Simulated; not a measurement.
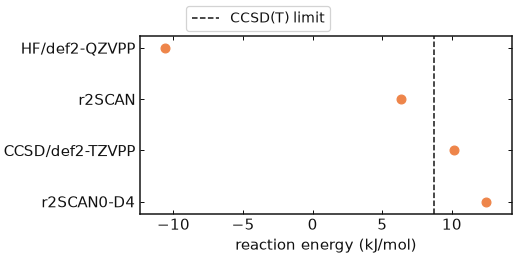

Electronic reaction energy of CH₆BSb ([BH2][SbH][CH3]) + H₂O (O) → CH₅OSb ([CH3][SbH][OH]) + BH₃ (B) (SMILES in brackets) at several levels (functionals in def2-TZVPP unless a basis is named), isolated molecules at PBE0-D4 triple-zeta geometries, minima by their frequencies, no zero-point or thermal terms. The line is frozen-core CCSD(T) at the basis limit (MP2 extrapolated from triple and quadruple zeta, plus CCSD(T) less MP2 in a smaller set). No dispersion term is added to r2SCAN. The distance of CCSD/def2-TZVPP to the limit includes basis error. Core potentials past Kr.

Q: What do zero-point energy and temperature add?

A: Zero-point change −5.3 kJ/mol; at 298.15 K and 1 bar the CCSD(T) limit plus thermal terms gives an enthalpy of reaction of 2.5 and a free energy of 4.6 kJ/mol (harmonic PBE0-D4 modes, ideal gas).

Q: Which level comes closest to the line (CCSD(T) limit), and which misses most?

A: Closest CCSD/def2-TZVPP (10.1 kJ/mol), against 8.7 kJ/mol; farthest HF/def2-QZVPP (−10.6 kJ/mol).

Known limits of this run: outer-core shells are correlated without core-valence functions, which makes the correlated values less sure; spin-orbit coupling is left out, and with Sb it can shift these values.
